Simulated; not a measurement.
# Rb3N (model cell, started as BiF3 type): following an unstable mode, part 2 of 3

Which phase does Rb3N (model cell, started as BiF3 type) fall into along its unstable mode, and how much energy does it gain?

DFT PBEsol, scalar-relativistic, plane waves, PAW.

So far, highest frequency on the path or at a solved wavevector (cm⁻¹): step 2 (the dispersion) 178. Also lowest frequency on the path (cm⁻¹): step 2 -90.1.

The structure was built from a prototype and need not be the compound's stable phase.

## 4. The mode frozen in, largest atomic shift 0.6 Å

The atoms are moved along the unstable eigenvector, the largest shift by 0.6 Å, with the cell fixed.

Input file input.yaml:

```yaml
crystal:
  lattice:
    - [0.0, 3.7842650156, 3.7842650156]
    - [3.7842650156, 0.0, 3.7842650156]
    - [3.7842650156, 3.7842650156, 0.0]
  atoms:
    - { symbol: "N", position: [-0.0792756318, 0.0792756318, -0.0792756318] }
    - { symbol: Rb, position: [0.2510604757, 0.2489395243, 0.2510604757] }
    - { symbol: Rb, position: [0.7510604757, 0.7489395243, 0.7510604757] }
    - { symbol: Rb, position: [0.5108712372, 0.4891287628, 0.5108712372] }
kpoints:
  mp_grid: { grid: [8, 8, 8] }
hamiltonian:
  xc: pbesol
scf:
  occupations: { method: methfessel_paxton, width: 0.15 }
output:
  forces: true
  stress: true
  eigenvalues: true
```

On the command line:

```
$ dft run input.yaml --threads 4 --pin off --max-ram 7168MiB --backend cpu --events-out ev --progress --plain --runs-dir out
```

Numbers of over 12 decimals in the logs are rounded to 6 here.

What it wrote:

```text
[...]
Crystal: 4 atoms, lattice volume = 108.386 Å³
Basis set: ecut = 420 eV, 2085 PW (Γ), exchange–correlation on 72×72×72 points (8 copies of the dense FFT grid, shifted against one another)
Bands: 20, of which v1, the nominal top of the filled ones, is band 16 counted from 1 (15 counted from 0)
Symmetry: 8 space group operations
[...]
k-points: 59 of 512 (time reversal used)
[...]
P = ⅓ Tr σ = 0.9799 GPa (9.799 kbar)
--- Band table (eV; the first three rows and the last of 59) ---
  k-point 0: bands = [... 12 lower, -3.1298, 6.7125, 7.1651, 7.1651, 7.5581, 8.8884, 9.1450, 11.8051]
  k-point 1: bands = [... 12 lower, -3.0621, 6.6229, 7.0089, 7.1292, 8.0363, 9.1274, 9.3404, 11.4349]
  k-point 2: bands = [... 12 lower, -2.9505, 6.5776, 6.9445, 7.0835, 8.8073, 9.7332, 9.8018, 10.8681]
  k-point 58: bands = [... 12 lower, -2.9917, 6.7443, 7.4933, 7.4933, 8.8097, 8.9347, 10.7554, 10.9665]
[key lines of the parts left out:]
SCF converged after 7 iterations
Free energy (F): -10026.272513 eV
Fermi energy:    7.491591 eV
```

Run time: 1.6 s. Hardware: 4 threads of Intel Xeon 6975P-C (Granite Rapids), shared host; peak memory 0.46 GiB.

This step gave:

| Item | Value |
| --- | --- |
| pressure | 0.9799 GPa |
| energy from the undistorted cell | -10.07 meV/atom |

The energy, extrapolated to zero smearing, is -10.07 meV/atom against the undistorted cell.

The run ends at a pressure of 0.98 GPa, with forces up to 0.14 eV/Å.

## 5. Energy along the mode, all amplitudes (two of the runs are shown above)

An imaginary frequency means negative curvature, so the energy should fall and then rise again as anharmonic terms take over.

This step gave:

```yaml
depth_at_the_lowest_point_sampled: 10.07 meV/atom
largest_atomic_shift_at_that_point: 0.6 Å
```

The energy from the parent by largest atomic shift:

```
largest atomic shift (Å)  energy from the parent (meV/atom)
                   0.000                                  0
                   0.040                             -0.083
                   0.080                              -0.33
                   0.140                              -0.99
                   0.220                              -2.34
                   0.320                              -4.55
                   0.450                              -7.63
                   0.600                              -10.1
```

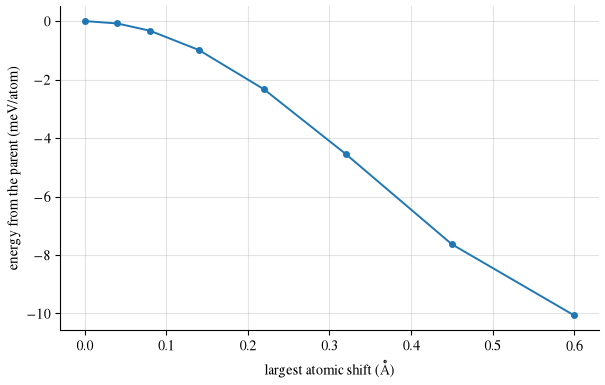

Energy from the parent against largest atomic shift.

Displacement at unit largest shift by atom:

```
atom  x (Å)  y (Å)  z (Å)  size
  N1   0.00  -1.00   0.00  1.00
 Rb2   0.00   0.01   0.00  0.01
 Rb3   0.00   0.01   0.00  0.01
 Rb4   0.00   0.14   0.00  0.14
```

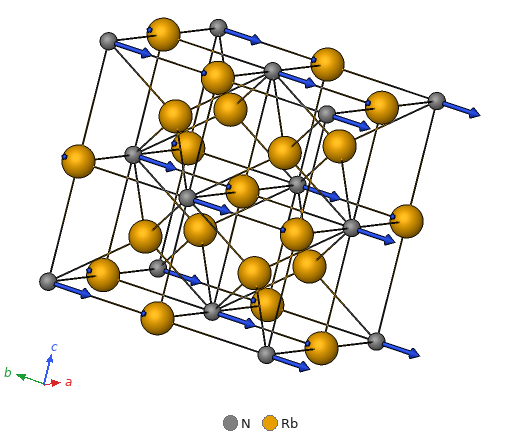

Displacement at unit largest shift as arrows, the longest 1 Å. Some periodic images of atoms are drawn too.

The lowest of the steps tried is the last one, at 0.6 Å, 10.1 meV/atom below the parent; the bottom of the well need not coincide with a step.

## 6. Relaxing from the distorted cell

Starting from the lowest point found, all atoms and the cell are let go, so that strain and other modes of the same symmetry can join in.

Changes to input.yaml since step 4:

```diff
@@ -20 +20,6 @@
   eigenvalues: true
+relax:
+  adjacent_minimum: "off"
+  f_tol: 0.002
+  max_steps: 120
+  cell: { stress_tol: 0.03 }
```

What it wrote:

```text
[...]
Crystal: 4 atoms, lattice volume = 108.386 Å³
Basis set: ecut = 420 eV, 2085 PW (Γ), exchange–correlation on 72×72×72 points (8 copies of the dense FFT grid, shifted against one another)
Bands: 20, of which v1, the nominal top of the filled ones, is band 16 counted from 1 (15 counted from 0)
Symmetry: 8 space group operations
[...]
k-points: 59 of 512 (time reversal used)
[...]
SCF iter   1: F=—  HF=-10026.355917 eV  |F-HF|=—  |Δ(HF+E_count)|=         —  Δρ=1.84e-2  dr2=6.70e-1  ethr=1.77e-3  ⟨swp⟩=8.7  Hψ=6423  notcnv=0
[...]
SCF iter   7: F=-10026.272513 eV  HF=-10026.272513 eV  |F-HF|=9.28e-10  |Δ(HF+E_count)|=   2.75e-7  S|Δr|=    0.00e0  Δρ=6.09e-6  dr2=6.94e-8  ethr=3.13e-10  ⟨swp⟩=7.8  Hψ=6585  notcnv=0
SCF 1 converged in 7 iterations: F = -10026.272513 eV  dr2 = 6.94e-8
[...]
relax step   1: F+E_penalty+E_count = -10026.27251341 eV  Δ(F+E_penalty+E_count) = +0.000e0 eV  max|allowed force component| = 1.369e-1 eV/Å  Δτ_max = 0.0000 Å  P = +0.980 GPa  Ω = 108.386 Å³  (7 SCF iters, dr2 threshold 1.00e-7 eV, accepted)
Crystal: 4 atoms, lattice volume = 112.422 Å³
Basis set: ecut = 420 eV, 2173 PW (Γ), exchange–correlation on 72×72×72 points (8 copies of the dense FFT grid, shifted against one another)
[...]
SCF iter   6: F=-10026.295223 eV  HF=-10026.295223 eV  |F-HF|=1.10e-8  |Δ(HF+E_count)|=   6.59e-9  S|Δr|=    0.00e0  Δρ=6.06e-6  dr2=6.86e-8  ethr=1.25e-9  ⟨swp⟩=7.0  Hψ=6468  notcnv=0
SCF 2 converged in 6 iterations: F = -10026.295223 eV  dr2 = 6.86e-8
relax step   2: F+E_penalty+E_count = -10026.29522258 eV  Δ(F+E_penalty+E_count) = -2.271e-2 eV  max|allowed force component| = 9.750e-2 eV/Å  Δτ_max = 0.0430 Å  P = +0.468 GPa  Ω = 112.422 Å³  energy of the carried Pulay correction = -2.216e-3 eV  (6 SCF iters, dr2 threshold 4.00e-7 eV, accepted)
Crystal: 4 atoms, lattice volume = 119.902 Å³
Basis set: ecut = 420 eV, 2349 PW (Γ), exchange–correlation on 72×72×72 points (8 copies of the dense FFT grid, shifted against one another)
[...]
SCF iter   7: F=-10026.337744 eV  HF=-10026.337744 eV  |F-HF|=4.00e-8  |Δ(HF+E_count)|=   3.82e-8  S|Δr|=    0.00e0  Δρ=8.53e-6  dr2=1.93e-7  ethr=1.25e-9  ⟨swp⟩=7.0  Hψ=5864  notcnv=0
SCF 3 converged in 7 iterations: F = -10026.337744 eV  dr2 = 1.93e-7
relax step   3: F+E_penalty+E_count = -10026.33774353 eV  Δ(F+E_penalty+E_count) = -4.252e-2 eV  max|allowed force component| = 5.392e-2 eV/Å  Δτ_max = 0.1963 Å  P = +0.438 GPa  Ω = 119.902 Å³  energy of the carried Pulay correction = -6.118e-3 eV  (7 SCF iters, dr2 threshold 4.00e-7 eV, accepted)
[... from here on, the SCF cycles and remarks between the steps are left out ...]
relax step   4: F+E_penalty+E_count = -10026.34959358 eV  Δ(F+E_penalty+E_count) = -1.185e-2 eV  max|allowed force component| = 1.687e-1 eV/Å  Δτ_max = 0.1992 Å  P = +0.406 GPa  Ω = 130.282 Å³  energy of the carried Pulay correction = -1.113e-2 eV  (6 SCF iters, dr2 threshold 4.00e-7 eV, accepted)
relax step   5: F+E_penalty+E_count = -10026.36296634 eV  Δ(F+E_penalty+E_count) = -1.337e-2 eV  max|allowed force component| = 9.189e-2 eV/Å  Δτ_max = 0.0235 Å  P = -0.296 GPa  Ω = 138.424 Å³  energy of the carried Pulay correction = -1.477e-2 eV  (7 SCF iters, dr2 threshold 4.00e-7 eV, accepted)
relax step   6: F+E_penalty+E_count = -10026.37737798 eV  Δ(F+E_penalty+E_count) = -1.441e-2 eV  max|allowed force component| = 1.796e-2 eV/Å  Δτ_max = 0.1176 Å  P = +0.159 GPa  Ω = 141.423 Å³  energy of the carried Pulay correction = -1.605e-2 eV  (7 SCF iters, dr2 threshold 4.00e-7 eV, accepted)
relax step   7: F+E_penalty+E_count = -10026.37463212 eV  Δ(F+E_penalty+E_count) = +2.746e-3 eV  max|allowed force component| = 6.981e-2 eV/Å  Δτ_max = 0.0919 Å  P = -0.057 GPa  Ω = 148.747 Å³  energy of the carried Pulay correction = -1.906e-2 eV  (8 SCF iters, dr2 threshold 9.80e-8 eV, accepted)
relax step   8: F+E_penalty+E_count = -10026.33670842 eV  Δ(F+E_penalty+E_count) = +3.792e-2 eV  max|allowed force component| = 4.835e-1 eV/Å  Δτ_max = 0.1248 Å  P = +0.085 GPa  Ω = 154.174 Å³  energy of the carried Pulay correction = -2.118e-2 eV  (7 SCF iters, dr2 threshold 3.05e-7 eV, rejected (line search))
relax step   9: F+E_penalty+E_count = -10026.37754304 eV  Δ(F+E_penalty+E_count) = -2.911e-3 eV  max|allowed force component| = 2.261e-2 eV/Å  Δτ_max = 0.0709 Å  P = +0.033 GPa  Ω = 144.144 Å³  energy of the carried Pulay correction = -1.719e-2 eV  (12 SCF iters, accepted)
relax step  10: F+E_penalty+E_count = -10026.37775542 eV  Δ(F+E_penalty+E_count) = -2.124e-4 eV  max|allowed force component| = 3.358e-3 eV/Å  Δτ_max = 0.0298 Å  P = +0.015 GPa  Ω = 145.969 Å³  energy of the carried Pulay correction = -1.794e-2 eV  (7 SCF iters, dr2 threshold 3.19e-8 eV, accepted)
relax step  11: F+E_penalty+E_count = -10026.37750310 eV  Δ(F+E_penalty+E_count) = +2.523e-4 eV  max|allowed force component| = 3.308e-3 eV/Å  Δτ_max = 0.0104 Å  P = +0.001 GPa  Ω = 146.755 Å³  energy of the carried Pulay correction = -1.826e-2 eV  (8 SCF iters, dr2 threshold 7.05e-10 eV, accepted)
relax step  12: F+E_penalty+E_count = -10026.37743955 eV  Δ(F+E_penalty+E_count) = +6.355e-5 eV  max|allowed force component| = 9.599e-4 eV/Å  Δτ_max = 0.0025 Å  P = +0.000 GPa  Ω = 146.921 Å³  energy of the carried Pulay correction = -1.832e-2 eV  (7 SCF iters, dr2 threshold 6.84e-10 eV, accepted)
relax step  13: F+E_penalty+E_count = -10026.46208154 eV  Δ(F+E_penalty+E_count) = -8.464e-2 eV  max|allowed force component| = 9.553e-3 eV/Å  Δτ_max = 0.0000 Å  P = +0.584 GPa  Ω = 146.921 Å³  stress off target by 8.98e-1 GPa  SCF on the basis re-selected at this cell (its energy is not comparable with the rows above)  (9 SCF iters)
relax step  14: F+E_penalty+E_count = -10026.50011626 eV  Δ(F+E_penalty+E_count) = -3.803e-2 eV  max|allowed force component| = 3.788e-2 eV/Å  Δτ_max = 0.0901 Å  P = +0.398 GPa  Ω = 157.004 Å³  energy of the carried Pulay correction = -5.132e-3 eV  (7 SCF iters, dr2 threshold 4.00e-7 eV, accepted)
relax step  15: F+E_penalty+E_count = -10026.54166871 eV  Δ(F+E_penalty+E_count) = -4.155e-2 eV  max|allowed force component| = 1.261e-1 eV/Å  Δτ_max = 0.1132 Å  P = +0.428 GPa  Ω = 165.730 Å³  energy of the carried Pulay correction = -1.178e-2 eV  (8 SCF iters, dr2 threshold 4.00e-7 eV, accepted)
[...]
relax step  29: F+E_penalty+E_count = -10026.96289488 eV  Δ(F+E_penalty+E_count) = -2.990e-2 eV  max|allowed force component| = 1.696e-2 eV/Å  Δτ_max = 0.0216 Å  P = +0.243 GPa  Ω = 199.349 Å³  energy of the carried Pulay correction = -5.038e-3 eV  (6 SCF iters, dr2 threshold 4.00e-7 eV, accepted)
relax step  30: F+E_penalty+E_count = -10026.98572081 eV  Δ(F+E_penalty+E_count) = -2.283e-2 eV  max|allowed force component| = 1.865e-2 eV/Å  Δτ_max = 0.0278 Å  P = +0.205 GPa  Ω = 203.085 Å³  energy of the carried Pulay correction = -6.967e-3 eV  (6 SCF iters, dr2 threshold 4.00e-7 eV, accepted)
relax step  31: F+E_penalty+E_count = -10026.99771377 eV  Δ(F+E_penalty+E_count) = -1.199e-2 eV  max|allowed force component| = 4.416e-2 eV/Å  Δτ_max = 0.0205 Å  P = +0.051 GPa  Ω = 207.245 Å³  energy of the carried Pulay correction = -9.444e-3 eV  (6 SCF iters, dr2 threshold 4.00e-7 eV, accepted)
relax step  32: F+E_penalty+E_count = -10027.00201013 eV  Δ(F+E_penalty+E_count) = -4.296e-3 eV  max|allowed force component| = 2.235e-2 eV/Å  Δτ_max = 0.0372 Å  P = +0.002 GPa  Ω = 212.390 Å³  energy of the carried Pulay correction = -1.288e-2 eV  (7 SCF iters, dr2 threshold 1.58e-7 eV, accepted)
relax step  33: F+E_penalty+E_count = -10027.00234751 eV  Δ(F+E_penalty+E_count) = -3.374e-4 eV  max|allowed force component| = 7.078e-3 eV/Å  Δτ_max = 0.0065 Å  P = -0.023 GPa  Ω = 212.486 Å³  energy of the carried Pulay correction = -1.293e-2 eV  (7 SCF iters, dr2 threshold 3.12e-8 eV, accepted)
relax step  34: F+E_penalty+E_count = -10027.00266828 eV  Δ(F+E_penalty+E_count) = -3.208e-4 eV  max|allowed force component| = 3.526e-3 eV/Å  Δτ_max = 0.0006 Å  P = -0.002 GPa  Ω = 212.066 Å³  energy of the carried Pulay correction = -1.264e-2 eV  (6 SCF iters, dr2 threshold 3.13e-9 eV, accepted)
relax step  35: F+E_penalty+E_count = -10027.00265907 eV  Δ(F+E_penalty+E_count) = +9.210e-6 eV  max|allowed force component| = 2.479e-4 eV/Å  Δτ_max = 0.0003 Å  P = -0.000 GPa  Ω = 212.084 Å³  energy of the carried Pulay correction = -1.266e-2 eV  (6 SCF iters, dr2 threshold 7.77e-10 eV, accepted)
relax step  36: F+E_penalty+E_count = -10027.04708973 eV  Δ(F+E_penalty+E_count) = -4.443e-2 eV  max|allowed force component| = 1.042e-2 eV/Å  Δτ_max = 0.0000 Å  P = +0.140 GPa  Ω = 212.084 Å³  stress off target by 4.26e-1 GPa  SCF on the basis re-selected at this cell (its energy is not comparable with the rows above)  (9 SCF iters)
relax step  37: F+E_penalty+E_count = -10027.05750889 eV  Δ(F+E_penalty+E_count) = -1.042e-2 eV  max|allowed force component| = 1.264e-2 eV/Å  Δτ_max = 0.0218 Å  P = +0.110 GPa  Ω = 215.843 Å³  energy of the carried Pulay correction = -1.077e-3 eV  (6 SCF iters, dr2 threshold 4.00e-7 eV, accepted)
relax step  38: F+E_penalty+E_count = -10027.06230127 eV  Δ(F+E_penalty+E_count) = -4.792e-3 eV  max|allowed force component| = 2.103e-3 eV/Å  Δτ_max = 0.0228 Å  P = +0.018 GPa  Ω = 221.574 Å³  energy of the carried Pulay correction = -3.025e-3 eV  (7 SCF iters, dr2 threshold 2.10e-7 eV, accepted)
relax step  39: F+E_penalty+E_count = -10027.06285328 eV  Δ(F+E_penalty+E_count) = -5.520e-4 eV  max|allowed force component| = 3.721e-3 eV/Å  Δτ_max = 0.0174 Å  P = +0.004 GPa  Ω = 224.549 Å³  energy of the carried Pulay correction = -4.176e-3 eV  (7 SCF iters, dr2 threshold 2.87e-8 eV, accepted)
relax step  40: F+E_penalty+E_count = -10027.06278497 eV  Δ(F+E_penalty+E_count) = +6.830e-5 eV  max|allowed force component| = 8.886e-4 eV/Å  Δτ_max = 0.0006 Å  P = +0.001 GPa  Ω = 224.733 Å³  energy of the carried Pulay correction = -4.251e-3 eV  (6 SCF iters, dr2 threshold 8.65e-10 eV, accepted)
relax step  41: F+E_penalty+E_count = -10027.06961670 eV  Δ(F+E_penalty+E_count) = -6.832e-3 eV  max|allowed force component| = 2.691e-3 eV/Å  Δτ_max = 0.0000 Å  P = +0.016 GPa  Ω = 224.733 Å³  stress off target by 6.64e-2 GPa  SCF on the basis re-selected at this cell (its energy is not comparable with the rows above)  (8 SCF iters)
relax step  42: F+E_penalty+E_count = -10027.06972613 eV  Δ(F+E_penalty+E_count) = -1.094e-4 eV  max|allowed force component| = 3.005e-3 eV/Å  Δτ_max = 0.0100 Å  P = +0.007 GPa  Ω = 226.645 Å³  energy of the carried Pulay correction = -5.090e-4 eV  (7 SCF iters, dr2 threshold 1.10e-8 eV, accepted)
relax step  43: F+E_penalty+E_count = -10027.06959429 eV  Δ(F+E_penalty+E_count) = +1.318e-4 eV  max|allowed force component| = 2.542e-3 eV/Å  Δτ_max = 0.0020 Å  P = -0.002 GPa  Ω = 227.205 Å³  energy of the carried Pulay correction = -6.648e-4 eV  (7 SCF iters, dr2 threshold 5.64e-10 eV, accepted)
relax step  44: F+E_penalty+E_count = -10027.06954878 eV  Δ(F+E_penalty+E_count) = +4.551e-5 eV  max|allowed force component| = 2.887e-3 eV/Å  Δτ_max = 0.0016 Å  P = +0.003 GPa  Ω = 227.375 Å³  energy of the carried Pulay correction = -7.127e-4 eV  (7 SCF iters, dr2 threshold 4.04e-10 eV, accepted)
relax step  45: F+E_penalty+E_count = -10027.06956230 eV  Δ(F+E_penalty+E_count) = -1.352e-5 eV  max|allowed force component| = 5.127e-5 eV/Å  Δτ_max = 0.0007 Å  P = -0.000 GPa  Ω = 227.337 Å³  energy of the carried Pulay correction = -7.022e-4 eV  (6 SCF iters, dr2 threshold 5.21e-10 eV, accepted)
[...]
SCF iter   7: F=-10027.070338 eV  HF=-10027.070338 eV  |F-HF|=3.64e-12  |Δ(HF+E_count)|=  3.64e-12  S|Δr|=    0.00e0  Δρ=2.43e-8  dr2=2.10e-12  ethr=1.00e-12  ⟨swp⟩=5.9  Hψ=5233  notcnv=0
SCF 46 converged in 7 iterations: F = -10027.070338 eV  dr2 = 2.10e-12
relax step  46: F+E_penalty+E_count = -10027.07033818 eV  Δ(F+E_penalty+E_count) = -7.759e-4 eV  max|allowed force component| = 8.330e-5 eV/Å  Δτ_max = 0.0000 Å  P = +0.001 GPa  Ω = 227.337 Å³  stress off target by 6.17e-3 GPa  SCF on the basis re-selected at this cell (its energy is not comparable with the rows above)  (7 SCF iters)
[...]
SCF converged after 7 iterations
[...]
Free energy (F): -10027.070338 eV
[...]
Internal energy: -10027.069447 eV  (E = F + TS)
E sigma→0 (E₀):  -10027.070115 eV
Entropy (-TS):   -0.000891 eV (-0.223 meV/atom)
Fermi energy:    2.414893 eV
[...]
--- Forces (eV/Å), atoms counted from 1 ---
  atom   1  N      0.00000000     0.00008313     0.00000000
  atom   2  Rb    -0.00000000    -0.00001069     0.00000000
  atom   3  Rb     0.00000000    -0.00001069     0.00000000
  atom   4  Rb     0.00000000    -0.00006243     0.00000000
  max |Σ_I F_I| component: 6.81e-7 eV/Å
--- Stress (GPa, compression-positive) ---
       -0.002196      -0.000000       0.000000
       -0.000000       0.006165      -0.000000
        0.000000      -0.000000      -0.002196
  P = ⅓ Tr σ = 0.0006 GPa (0.006 kbar)
--- Band table (eV; the first three rows and the last of 59) ---
  k-point 0: bands = [... 12 lower, -8.1306, 1.3422, 1.9934, 2.4074, 2.4074, 3.5757, 4.2938, 5.3429]
  k-point 1: bands = [... 12 lower, -8.0197, 1.4237, 1.9509, 2.3983, 2.4059, 3.6066, 4.3861, 5.1368]
  k-point 2: bands = [... 12 lower, -7.8038, 1.5959, 1.9123, 2.3769, 2.4072, 3.6790, 4.5279, 4.6711]
  k-point 58: bands = [... 12 lower, -8.1120, 1.4423, 2.3018, 2.3991, 2.3991, 2.6352, 4.9522, 5.1194]
--- Relaxed structure (41 steps of the walk, 39 accepted, 5 SCFs on fresh bases) ---
  F+E_penalty+E_count = -10027.07033818 eV   max|allowed force component| = 8.330e-5 eV/Å   (the final SCF, on the basis selected at the relaxed cell)
  cell:  # Å, volume = 227.3373 Å³
    - [0, 7.617524, 3.862900]
    - [3.862900, 0, 3.862900]
    - [3.862900, 7.617524, 0]
  atoms:
    - { symbol: N, position: [-0.248587, 0.248587, -0.248587] }
    - { symbol: Rb, position: [0.300158, 0.199842, 0.300158] }
    - { symbol: Rb, position: [0.800158, 0.699842, 0.800158] }
    - { symbol: Rb, position: [0.581988, 0.418012, 0.581988] }
```

It took 2.1 min on 4 threads; peak memory 0.72 GiB; 6.6 min of CPU time.

[end of part 2 of 3]

[Logs are printed without paths, hosts, clocks, repeated set-up lines and the standing remarks that a program may print on its own settings, such as how far it seeks lower states.]

[Hosts, paths, dates, database ids (printed as entryN), source tags and the programs' standing remarks are cut or masked in the printed files.]
